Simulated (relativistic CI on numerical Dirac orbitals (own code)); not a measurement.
# Ru⁶⁺: relativistic CI calculation

- system: Ru⁶⁺.
- method: Dirac-Coulomb-Breit CI, KLI orbitals optimised for each configuration, model QED (radiative potential, 1s self-energy scaled to tabulated hydrogen-like ionisation energies), multiplet model of photoemission in the sudden approximation in a parametric crystal field (relativistic CI on numerical Dirac orbitals, in-house)

**Input**
```
atom Ru  Z=44  charge=6  electrons=38
nucleus A=102  rms_radius_fm=4.4809
hamiltonian dirac-coulomb  breit=on  qed=on  c_scale=1
orbitals kli  potential=per-configuration
slater_scale 1
correlation none
mixing on
configurations
  [Kr] 4d2
  [Kr] 4d
end
photoemission 4d valence T=300 lorentz=0.21 gauss=0.5
crystal_field Oh 10Dq=83500
```

The program writes its results to a structured record and prints no log; tables and figures of this report are taken from that record.

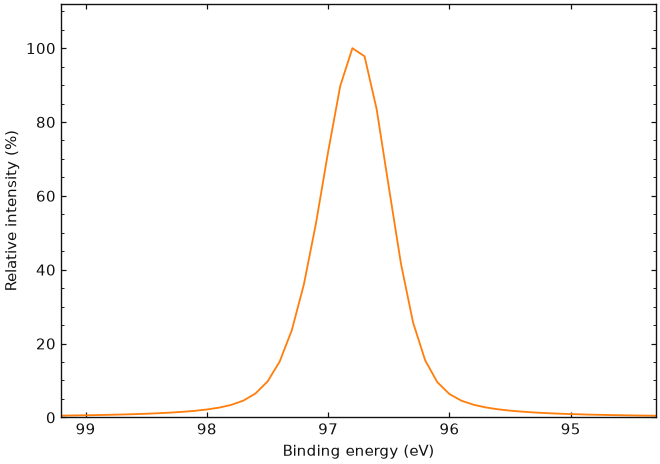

*4d valence photoemission of Ru VII (Ru⁶⁺), [Kr] 4d², in a field of Oh symmetry with 10Dq = 83,500 cm⁻¹. Multiplet model: relativistic Dirac–Coulomb–Breit theory, one configuration a step, Slater integrals scaled by 1, 300 K, Voigt broadening (Lorentzian 0.21 eV, Gaussian 0.5 eV full widths), computed with a radial Dirac CI code.*

The main maxima lie at 96.8 eV (100), heights in % of the largest; the centroid is at 96.8 eV. The ground state has S = 1.00.

**Key numbers**

| quantity | value |
| --- | --- |
| outcome | converged |
| hardware | 1 CPU thread, shared host |

**Remarks**

Caveats: free-ion energies without screening by ligands, so binding energies differ from solids by tens of eV.
